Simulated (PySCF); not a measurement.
# CH8AsB: NMR shifts, electronic excitations and K edges in gas and solvents, part 2 of 2

PySCF 2.14.0. Atoms count from 0. The steps go on from the part before.

## (6) Ultraviolet spectrum: wB97X-D/def2-SVPD in chloroform

The job: settings as JSON, then the geometry in Å.

```
{"job": {"kind": "uv", "xc": "wB97X-D", "basis": "def2-SVPD", "solvent": "chloroform", "nstates": 6, "ntriplets": 0}, "charge": 0, "multiplicity": 1}
C     -1.494063     0.365828    -0.293347
B     -0.432408    -0.436522     0.609266
As     1.497122    -0.060716    -0.100492
H     -2.500517     0.154404     0.106864
H     -1.373904     1.461625    -0.263931
H     -1.510394     0.055809    -1.351471
H     -0.290808    -0.057786     1.766497
H     -0.436789    -1.658808     0.515651
H      1.861181    -0.425296    -1.522825
H      2.638249    -0.748192     0.608347
H      2.044089     1.349645    -0.096457
```

Level: TDDFT wB97X-D/def2-SVPD, vertical, IEF-PCM chloroform (non-equilibrium linear response), core orbitals frozen in the response.

Log:

```text
coarse grid: 37472 points
cycle   1  E = -2303.3097100348  dE = -7.618e-01  |g| = 3.665e-01  |ddm| = 3.853e+00
cycle   2  E = -2303.3295667827  dE = -1.986e-02  |g| = 2.975e-01  |ddm| = 1.022e+00
cycle   3  E = -2303.3459091917  dE = -1.634e-02  |g| = 2.309e-02  |ddm| = 4.914e-01
cycle   4  E = -2303.3460848047  dE = -1.756e-04  |g| = 9.253e-03  |ddm| = 8.873e-02
cycle   5  E = -2303.3461148916  dE = -3.009e-05  |g| = 1.788e-03  |ddm| = 2.674e-02
cycle   6  E = -2303.3461165515  dE = -1.660e-06  |g| = 5.894e-04  |ddm| = 8.682e-03
final grid: 78472 points
cycle   7  E = -2303.3461448319  dE = -9.247e-07  |g| = 7.817e-04  |ddm| = 8.733e-03
cycle   8  E = -2303.3461448962  dE = -6.432e-08  |g| = 6.729e-04  |ddm| = 3.207e-03
cycle   9  E = -2303.3461449413  dE = -4.508e-08  |g| = 5.029e-05  |ddm| = 1.042e-03
cycle  10  E = -2303.3461449440  dE = -2.717e-09  |g| = 1.867e-05  |ddm| = 3.335e-04
cycle  11  E = -2303.3461449443  dE = -2.574e-10  |g| = 5.621e-06  |ddm| = 9.694e-05
converged SCF energy = -2303.3461449443

Static polarisability (au): isotropic 82.236, principal 73.048 76.479 97.180

Singlet excitations
state   eV       nm        f      main configurations
  1   7.5947    163.3   0.06804   H->L+1 0.57, H->L 0.19, H->L+3 0.16
  2   7.7154    160.7   0.18203   H->L 0.70, H->L+1 0.21
  3   7.7705    159.6   0.05089   H-1->L+1 0.55, H-1->L 0.36
  4   7.8661    157.6   0.01968   H->L+2 0.79, H-1->L 0.14
  5   7.9921    155.1   0.00519   H-1->L 0.41, H-1->L+1 0.37, H-1->L+3 0.10
  6   8.1091    152.9   0.22747   H->L+3 0.72
```

Run time: 30 s. Hardware: 1 thread, shared host.

In short: HOMO -9.91 eV, LUMO 1.96 eV; lowest singlet 7.59 eV.

## (7) Excited states and response: wB97X-D/def2-SVPD in tetrahydrofuran

The job, as its differences from that of step 6:

```diff
@@ -1,2 +1,2 @@
-{"job": {"kind": "uv", "xc": "wB97X-D", "basis": "def2-SVPD", "solvent": "chloroform", "nstates": 6, "ntriplets": 0}, "charge": 0, "multiplicity": 1}
+{"job": {"kind": "uv", "xc": "wB97X-D", "basis": "def2-SVPD", "solvent": "tetrahydrofuran", "nstates": 6, "ntriplets": 0}, "charge": 0, "multiplicity": 1}
 C     -1.494063     0.365828    -0.293347
```

Method: TDDFT wB97X-D/def2-SVPD, vertical, IEF-PCM tetrahydrofuran (non-equilibrium linear response), core orbitals frozen in the response.

Log:

```text
coarse grid: 37472 points
cycle   1  E = -2303.3111522175  dE = -7.632e-01  |g| = 3.652e-01  |ddm| = 3.852e+00
cycle   2  E = -2303.3308106085  dE = -1.966e-02  |g| = 2.959e-01  |ddm| = 1.019e+00
cycle   3  E = -2303.3468419519  dE = -1.603e-02  |g| = 2.309e-02  |ddm| = 4.916e-01
cycle   4  E = -2303.3470193498  dE = -1.774e-04  |g| = 9.273e-03  |ddm| = 8.826e-02
cycle   5  E = -2303.3470498450  dE = -3.050e-05  |g| = 1.802e-03  |ddm| = 2.675e-02
cycle   6  E = -2303.3470516088  dE = -1.764e-06  |g| = 6.122e-04  |ddm| = 9.038e-03
final grid: 78472 points
cycle   7  E = -2303.3470808446  dE = -9.492e-07  |g| = 7.982e-04  |ddm| = 8.822e-03
cycle   8  E = -2303.3470809144  dE = -6.977e-08  |g| = 6.859e-04  |ddm| = 3.279e-03
cycle   9  E = -2303.3470809614  dE = -4.703e-08  |g| = 5.409e-05  |ddm| = 1.062e-03
cycle  10  E = -2303.3470809647  dE = -3.310e-09  |g| = 1.950e-05  |ddm| = 3.691e-04
cycle  11  E = -2303.3470809650  dE = -2.833e-10  |g| = 6.044e-06  |ddm| = 1.039e-04
converged SCF energy = -2303.3470809650

Static polarisability (au): isotropic 85.332, principal 76.327 79.521 100.148

Singlet excitations
state   eV       nm        f      main configurations
  1   7.6220    162.7   0.07013   H->L+1 0.46, H->L 0.30, H->L+2 0.17
  2   7.7582    159.8   0.17416   H->L 0.58, H->L+1 0.33
  3   7.7955    159.0   0.05271   H-1->L 0.50, H-1->L+1 0.41
  4   7.9080    156.8   0.01926   H->L+3 0.81, H-1->L 0.11
  5   8.0527    154.0   0.00399   H-1->L+1 0.47, H-1->L 0.31, H-1->L+2 0.10
  6   8.1263    152.6   0.24321   H->L+2 0.72
```

Wall time 29 s (1 thread, shared host).

Key values: HOMO -9.90 eV, LUMO 1.99 eV; lowest singlet 7.62 eV.

## (8) K-edge absorption: BHandHLYP/def2-SVPD+aug-pcX-1+pcseg-1

The job, as its differences from that of step 7:

```diff
@@ -1,2 +1,2 @@
-{"job": {"kind": "uv", "xc": "wB97X-D", "basis": "def2-SVPD", "solvent": "tetrahydrofuran", "nstates": 6, "ntriplets": 0}, "charge": 0, "multiplicity": 1}
+{"job": {"kind": "xas", "xc": "BHandHLYP", "basis": {"default": "aug-pcX-1", "H": "pcseg-1", "As": "def2-SVPD"}}, "charge": 0, "multiplicity": 1}
 C     -1.494063     0.365828    -0.293347
```

Level: core-valence-separated TDA BHandHLYP/aug-pcX-1 H:pcseg-1 As:def2-SVPD, K edges, non-relativistic, gas phase.

Log:

```text
coarse grid: 37472 points
cycle   1  E = -2303.2182089703  dE = -7.641e-01  |g| = 3.754e-01  |ddm| = 2.910e+00
cycle   2  E = -2303.2350786798  dE = -1.687e-02  |g| = 3.214e-01  |ddm| = 8.108e-01
cycle   3  E = -2303.2618779293  dE = -2.680e-02  |g| = 2.504e-02  |ddm| = 3.663e-01
cycle   4  E = -2303.2620597178  dE = -1.818e-04  |g| = 1.018e-02  |ddm| = 4.661e-02
cycle   5  E = -2303.2620902185  dE = -3.050e-05  |g| = 2.181e-03  |ddm| = 1.387e-02
cycle   6  E = -2303.2620914301  dE = -1.212e-06  |g| = 3.815e-04  |ddm| = 3.113e-03
final grid: 78472 points
cycle   7  E = -2303.2620906308  dE = -4.008e-08  |g| = 2.313e-04  |ddm| = 1.093e-03
cycle   8  E = -2303.2620906361  dE = -5.267e-09  |g| = 1.660e-04  |ddm| = 4.432e-04
cycle   9  E = -2303.2620906414  dE = -5.297e-09  |g| = 1.773e-05  |ddm| = 1.637e-04
cycle  10  E = -2303.2620906415  dE = -9.277e-11  |g| = 4.715e-06  |ddm| = 2.419e-05
converged SCF energy = -2303.2620906415

B K edge
   eV          f      from atoms
  187.926   0.06420   B1
  189.303   0.00165   B1
  189.453   0.00426   B1
  189.472   0.00401   B1
  190.148   0.01659   B1
  190.261   0.00002   B1
  190.391   0.01164   B1
  191.273   0.00038   B1

C K edge
   eV          f      from atoms
  284.325   0.00379   C0
  284.986   0.00387   C0
  285.302   0.00837   C0
  285.367   0.02736   C0
  285.468   0.01907   C0
  285.719   0.00003   C0
  285.825   0.00163   C0
  286.454   0.00594   C0
```

Wall time 16 s (1 thread, shared host).

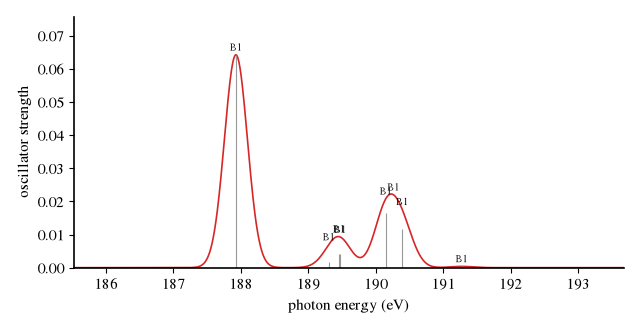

The B K edge. Lines are broadened to a width of 0.40 eV (Gaussian).

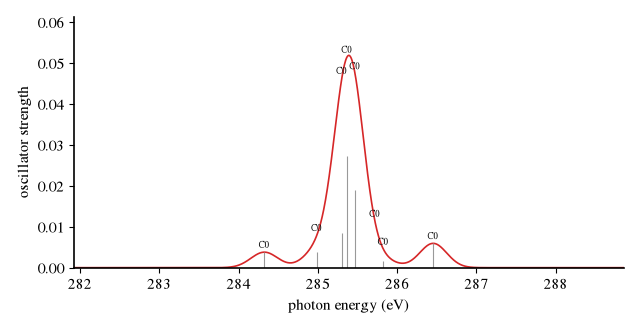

The C K edge. Lines are broadened to a width of 0.40 eV (Gaussian).

## (9) Run by run: NMR shifts

Shifts (ppm), means over like atoms, with basis size and wall time:

| run | C0 | H8 | H6 | H3 | B1 | As2 | functions | time |
| --- | --- | --- | --- | --- | --- | --- | --- | --- |
| PBE0/pcSseg-1 in chloroform | -2.4 | 4.19 | 1.85 | 0.04 | -30.3 | 267 | 115 | 25 s |
| PBE0/pcSseg-1 in tetrahydrofuran | -2.4 | 4.23 | 1.79 | 0.03 | -30.6 | 268 | 115 | 19 s |

The continuum's effect on the ground state:

```
        solvent     ε  polarisation energy (Eh)  μ (D)
     chloroform  4.71                   -0.0074   4.65
tetrahydrofuran  7.43                   -0.0087   4.80
```

## (10) Side by side: electronic excitations

Excitations and ground-state properties, with basis size and wall time:

| run | lowest singlet (eV) | brightest (eV) | f | gap (eV) | α (Å³) | μ (D) | functions | time |
| --- | --- | --- | --- | --- | --- | --- | --- | --- |
| wB97X-D/def2-SVPD | 7.40 | 7.45 | 0.091 | 11.55 | 9.67 | 3.62 | 142 | 31 s |
| wB97X-D/def2-SVPD in chloroform | 7.59 | 8.11 | 0.227 | 11.87 | 12.19 | 4.65 | 142 | 30 s |
| wB97X-D/def2-SVPD in tetrahydrofuran | 7.62 | 8.13 | 0.243 | 11.89 | 12.64 | 4.82 | 142 | 29 s |

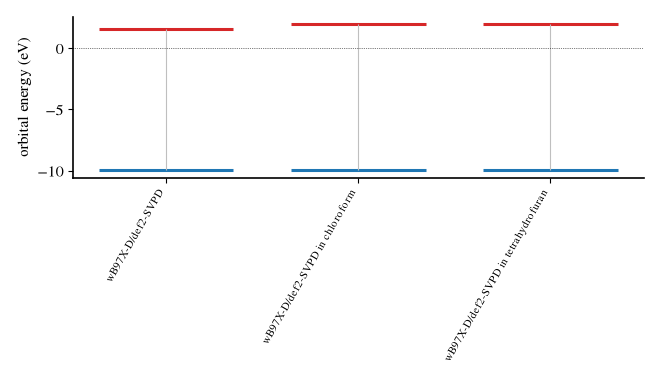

HOMO (blue) and LUMO (red) run by run.

The continuum's effect on the ground state:

| solvent | ε | polarisation energy (Eh) | μ (D) |
| --- | --- | --- | --- |
| chloroform | 4.71 | -0.0074 | 4.65 |
| tetrahydrofuran | 7.43 | -0.0088 | 4.82 |

## (11) Outcome

The summary covers parts 1 to 2.

| quantity | value |
| --- | --- |
| point group | Cs |
| rotational constants (main isotopes) | 20.82, 3.30, 3.07 GHz |
| 13C shifts against TMS (PBE0/pcSseg-1, chloroform) | -2.4 ppm |
| 1H shifts against TMS (PBE0/pcSseg-1, chloroform, means over atoms taken as alike) | 4.19, 1.85, 0.04 ppm |
| 11B shifts against BF3·OEt2 (PBE0/pcSseg-1, chloroform) | -30.3 ppm |
| 75As shifts against AsH3 (PBE0/pcSseg-1, chloroform) | 267 ppm |
| lowest singlet (wB97X-D/def2-SVPD) | 7.40 eV (168 nm), f = 0.015 |
| brightest single state of those computed | state 2, 7.45 eV, f = 0.091 |
| B K edge | first line 187.93 eV, strongest 187.93 eV (f = 0.064) |
| C K edge | first line 284.32 eV, strongest 285.37 eV (f = 0.027) |
| range of the shift of As2 | 267 to 268 ppm |
| range of the lowest singlet | 7.40 to 7.62 eV |

**Reading.** The optimisation took 7 steps and gained 0.160 eV; among the close pairs (by a distance rule), B1–As2 changed most, from 2.175 to 2.090 Å. At PBE0/pcSseg-1: The largest span, 177 ppm, is at As2, where the paramagnetic term is -1231 ppm. The lowest singlet, at 7.40 eV, is HOMO−1→LUMO+1 0.85 and is weak; of the 6 states computed, the strongest absorption comes from state 2 at 7.45 eV. At the B edge the strongest single line lifts a 1s electron of B1 into several orbitals, led by LUMO+6 (weight 0.23), and it is the first line. At the C edge the strongest single line lifts a 1s electron of C0 into several orbitals, led by LUMO+8 (weight 0.39), 1.0 eV above the first line. Absolute edge energies from this method are off by several eV; spacings are better. In ppm, As2 moves most: its shift spreads over 1 ppm, from 267 (PBE0/pcSseg-1 in chloroform) to 268 (PBE0/pcSseg-1 in tetrahydrofuran). Most of that comes from the computed reference, not from the atom's own shielding. The continuum holds electrostatics alone: no hydrogen bonds to the solvent, and the gas-phase geometry is kept. The lowest singlet runs from 7.40 eV (wB97X-D/def2-SVPD) to 7.62 eV (wB97X-D/def2-SVPD in tetrahydrofuran), while the orbital gap spans 11.55 to 11.89 eV. The lowest state need not be the same one in every run. Spin-orbit coupling is left out, which matters for shieldings and couplings at and beside the heavy atoms.
